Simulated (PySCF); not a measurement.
# C5H3F3S2: runs on many settings, part 2 of 2

PySCF 2.14.0. Atoms count from 0.

## 5. TDDFT and polarisability: PBE0/def2-SVPD in water

What the job is given:

```
{"job": {"kind": "uv", "xc": "PBE0", "basis": "def2-SVPD", "solvent": "water", "nstates": 25, "ntriplets": 2, "tda": false}, "charge": 0, "multiplicity": 1}
F     -2.975597    -0.414599     0.361758
C     -2.128132     0.618239     0.259812
F     -2.341943     1.397232     1.337443
F     -2.534288     1.343319    -0.799945
C     -0.720984     0.161484     0.145076
C     -0.265380    -1.124358     0.136334
C      1.132662    -1.205166     0.013357
C      1.721815     0.024907    -0.069907
S      3.435833     0.331425    -0.230953
S      0.563725     1.312656     0.001583
H     -0.913192    -1.978257     0.215699
H      1.683925    -2.126136    -0.013428
H      3.337168     1.659740    -0.253147
```

Level: TDDFT PBE0/def2-SVPD, vertical, IEF-PCM water (non-equilibrium linear response), core orbitals frozen in the response.

The program printed:

```text
coarse grid: 13800 points
cycle   1  E = -1286.6189041049  dE =  1.901e+00  |g| = 8.489e-01  |ddm| = 8.233e+00
cycle   2  E = -1286.4790622048  dE =  1.398e-01  |g| = 1.252e+00  |ddm| = 3.488e+00
cycle   3  E = -1286.7534957671  dE = -2.744e-01  |g| = 8.124e-02  |ddm| = 2.222e+00
cycle   4  E = -1286.7542986435  dE = -8.029e-04  |g| = 5.747e-02  |ddm| = 3.307e-01
cycle   5  E = -1286.7551052739  dE = -8.066e-04  |g| = 1.285e-02  |ddm| = 1.686e-01
cycle   6  E = -1286.7551428994  dE = -3.763e-05  |g| = 4.128e-03  |ddm| = 3.947e-02
cycle   7  E = -1286.7551471534  dE = -4.254e-06  |g| = 1.083e-03  |ddm| = 1.258e-02
final grid: 130464 points
cycle   8  E = -1286.8932748962  dE = -3.190e-05  |g| = 1.020e-02  |ddm| = 1.643e-01
cycle   9  E = -1286.8932502475  dE =  2.465e-05  |g| = 1.433e-02  |ddm| = 4.694e-02
cycle  10  E = -1286.8933007186  dE = -5.047e-05  |g| = 7.668e-04  |ddm| = 3.227e-02
cycle  11  E = -1286.8933008576  dE = -1.391e-07  |g| = 2.580e-04  |ddm| = 3.175e-03
cycle  12  E = -1286.8933008700  dE = -1.241e-08  |g| = 1.500e-04  |ddm| = 9.916e-04
cycle  13  E = -1286.8933008755  dE = -5.511e-09  |g| = 1.968e-05  |ddm| = 4.302e-04
cycle  14  E = -1286.8933008756  dE = -8.276e-11  |g| = 7.296e-06  |ddm| = 6.933e-05
converged SCF energy = -1286.8933008756

Static polarisability (au): isotropic 140.929, principal 95.090 143.138 184.558

Singlet excitations
state   eV       nm        f      main configurations
  1   4.5583    272.0   0.29171   H->L 0.98
  2   4.7234    262.5   0.00019   H->L+1 0.98
  3   5.6290    220.3   0.07474   H-1->L 0.81, H->L+4 0.16
  4   5.7325    216.3   0.00720   H->L+2 0.73, H->L+3 0.18
  5   5.9558    208.2   0.00118   H-1->L+1 0.90
  6   6.0154    206.1   0.01359   H->L+3 0.69, H->L+2 0.19
  7   6.5951    188.0   0.07555   H->L+5 0.41, H->L+4 0.32, H->L+6 0.10
  8   6.5961    188.0   0.10757   H->L+4 0.45, H->L+5 0.29
  9   6.7772    182.9   0.00477   H->L+6 0.42, H->L+8 0.22, H->L+5 0.13
 10   6.8352    181.4   0.03745   H-2->L 0.89
 11   6.9959    177.2   0.00020   H->L+7 0.31, H->L+6 0.28, H->L+8 0.22
 12   7.2294    171.5   0.00365   H-2->L+1 0.42, H-1->L+2 0.39
 13   7.2573    170.8   0.00003   H-1->L+2 0.32, H-2->L+1 0.31, H->L+8 0.15
 14   7.2719    170.5   0.00254   H-1->L+3 0.71, H->L+8 0.13
 15   7.2826    170.2   0.00011   H->L+7 0.38, H-1->L+2 0.20, H->L+8 0.18
 16   7.3274    169.2   0.05778   H->L+9 0.96
 17   7.5109    165.1   0.00089   H-3->L 0.81, H-4->L 0.10
 18   7.6542    162.0   0.00021   H->L+10 0.87
 19   7.7431    160.1   0.10299   H-1->L+4 0.89
 20   7.7604    159.8   0.00008   H-4->L 0.69, H-3->L 0.14, H-1->L+5 0.11
 21   7.9303    156.3   0.08095   H->L+11 0.96
 22   7.9671    155.6   0.00078   H-1->L+5 0.63, H-1->L+6 0.15, H-4->L 0.13
 23   8.1372    152.4   0.01510   H-1->L+6 0.58, H-1->L+5 0.13, H->L+12 0.09
 24   8.1559    152.0   0.02626   H->L+12 0.60, H-2->L+2 0.17
 25   8.2563    150.2   0.00265   H-2->L+2 0.43, H->L+12 0.20, H-2->L+3 0.14

Triplet excitations (Tamm-Dancoff, eV): 3.1719 4.4581
```

Wall time 2.4 min (1 thread of Arm Neoverse N1, shared host); peak memory 1.1 GiB.

In short: HOMO -6.57 eV, LUMO -1.27 eV; lowest singlet 4.56 eV.

## 6. Ultraviolet spectrum: BHandHLYP/def2-SVPD

The job, as its differences from that of step 5:

```diff
@@ -1,2 +1,2 @@
-{"job": {"kind": "uv", "xc": "PBE0", "basis": "def2-SVPD", "solvent": "water", "nstates": 25, "ntriplets": 2, "tda": false}, "charge": 0, "multiplicity": 1}
+{"job": {"kind": "uv", "xc": "BHandHLYP", "basis": "def2-SVPD", "nstates": 12, "ntriplets": 5, "tda": false, "scf": {"aux": "def2-universal-jkfit"}}, "charge": 0, "multiplicity": 1}
 F     -2.975597    -0.414599     0.361758
```

Level: TDDFT BHandHLYP/def2-SVPD, vertical, gas phase, core orbitals frozen in the response.

The program printed:

```text
final grid: 130464 points
cycle   1  E = -1287.2519873910  dE =  2.184e+00  |g| = 9.106e-01  |ddm| = 7.304e+00
cycle   2  E = -1287.2368449196  dE =  1.514e-02  |g| = 1.032e+00  |ddm| = 3.196e+00
cycle   3  E = -1287.4179153371  dE = -1.811e-01  |g| = 8.262e-02  |ddm| = 1.775e+00
cycle   4  E = -1287.4189012857  dE = -9.859e-04  |g| = 5.761e-02  |ddm| = 3.206e-01
cycle   5  E = -1287.4197314737  dE = -8.302e-04  |g| = 1.398e-02  |ddm| = 1.761e-01
cycle   6  E = -1287.4197772501  dE = -4.578e-05  |g| = 3.729e-03  |ddm| = 3.849e-02
cycle   7  E = -1287.4197809575  dE = -3.707e-06  |g| = 1.501e-03  |ddm| = 1.197e-02
cycle   8  E = -1287.4197815607  dE = -6.033e-07  |g| = 3.153e-04  |ddm| = 5.231e-03
cycle   9  E = -1287.4197816018  dE = -4.110e-08  |g| = 1.526e-04  |ddm| = 1.426e-03
cycle  10  E = -1287.4197816093  dE = -7.441e-09  |g| = 5.160e-05  |ddm| = 6.746e-04
cycle  11  E = -1287.4197816107  dE = -1.445e-09  |g| = 1.148e-05  |ddm| = 2.517e-04
cycle  12  E = -1287.4197816108  dE = -8.140e-11  |g| = 4.588e-06  |ddm| = 5.859e-05
converged SCF energy = -1287.4197816108

Static polarisability (au): isotropic 96.938, principal 64.545 96.271 130.000

Singlet excitations
state   eV       nm        f      main configurations
  1   4.8278    256.8   0.00047   H->L+1 0.86
  2   4.8697    254.6   0.23785   H->L 0.97
  3   5.8800    210.9   0.00693   H->L+2 0.59, H->L+3 0.11
  4   5.9043    210.0   0.07117   H-1->L 0.83, H->L+5 0.12
  5   6.0692    204.3   0.00115   H-1->L+1 0.73
  6   6.2994    196.8   0.00863   H->L+3 0.59, H->L+2 0.18
  7   6.8007    182.3   0.00001   H->L+6 0.36, H->L+3 0.18, H-2->L+1 0.16
  8   7.0741    175.3   0.00340   H->L+6 0.30, H->L+7 0.22, H->L+10 0.15
  9   7.0849    175.0   0.21168   H->L+5 0.80, H-1->L 0.12
 10   7.2004    172.2   0.00031   H->L+4 0.82
 11   7.3267    169.2   0.00144   H-2->L 0.87
 12   7.5620    164.0   0.00173   H-1->L+3 0.51, H-1->L+2 0.23, H-1->L+1 0.10

Triplet excitations (Tamm-Dancoff, eV): 3.1724 4.5319 4.5594 5.5276 5.5464
```

It took 1.9 min on 1 thread of Arm Neoverse N1, shared host; peak memory 0.97 GiB.

Key values: HOMO -7.65 eV, LUMO -0.53 eV; lowest singlet 4.83 eV.

## 7. Run by run: electronic excitations

Excitations and ground-state properties, with basis size and wall time:

| run | lowest singlet (eV) | brightest (eV) | f | gap (eV) | α (Å³) | μ (D) | functions | time |
| --- | --- | --- | --- | --- | --- | --- | --- | --- |
| PBE0/def2-SVPD | 4.51 | 4.64 | 0.230 | 5.32 | 14.77 | 2.54 | 247 | 98 s |
| PBE0/def2-SVPD in water | 4.56 | 4.56 | 0.292 | 5.30 | 20.88 | 3.14 | 247 | 2.4 min |
| BHandHLYP/def2-SVPD | 4.83 | 4.87 | 0.238 | 7.12 | 14.36 | 2.67 | 247 | 1.9 min |

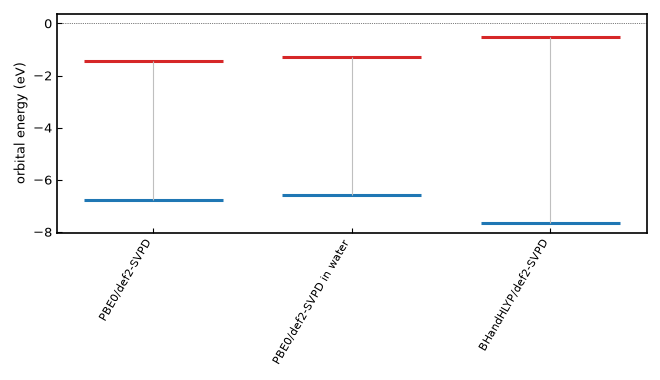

HOMO (blue) and LUMO (red) run by run.

## 8. What came out

The summary covers parts 1 to 2.

| quantity | value |
| --- | --- |
| ¹³C shifts against TMS (PBE0/pcSseg-1) | 150.8, 136.1, 135.8, 131.1, 126.3 ppm |
| ¹H shifts against TMS (PBE0/pcSseg-1) | 7.42, 6.79, 4.22 ppm |
| ¹⁹F shifts against CFCl3 (PBE0/pcSseg-1, means over atoms taken as alike) | -69.6 ppm |
| ³³S shifts against CS2 (PBE0/pcSseg-1) | 248, -17 ppm |
| potential on the surface of density 0.002 e/bohr³, 1st and 99th percentile | -0.64 V and 1.79 V |
| lowest singlet (PBE0/def2-SVPD) | 4.51 eV (275 nm), f = 0.000 |
| brightest single state of those computed | state 2, 4.64 eV, f = 0.230 |
| lowest triplet | 3.17 eV |
| range of the lowest singlet | 4.51 to 4.83 eV |
| property runs in this session | 5, of which 1 failed and 0 gave unsound results |

In words: Single values in the summary come from the first sound run of each kind (PBE0/pcSseg-1; PBE0/def2-SVPD), which need not be the best level. At PBE0/pcSseg-1: Shielding is most anisotropic at S8 (span 520 ppm, paramagnetic term -532 ppm). NICS(1)zz of -22 ppm above the planar ring from C4 marks a diatropic (aromatic) ring current. By nearest atom (PBE0/pcSseg-1), the HOMO sits on S8 35 %; C4 20 % and the LUMO on C4, C7 about 22 % each; S9 18 %. The lowest singlet, at 4.51 eV, is HOMO→LUMO+1 0.98 and is dark; of the 6 states computed, the strongest absorption comes from state 2 at 4.64 eV. The lowest triplet lies 1.34 eV below the lowest singlet (triplets in Tamm-Dancoff, singlets in full TDDFT). The lowest singlet runs from 4.51 eV (PBE0/def2-SVPD) to 4.83 eV (BHandHLYP/def2-SVPD), while the orbital gap spans 5.30 to 7.12 eV. The lowest state need not be the same one in every run. The runs solved for a few states only, so the brightest column depends on that window.
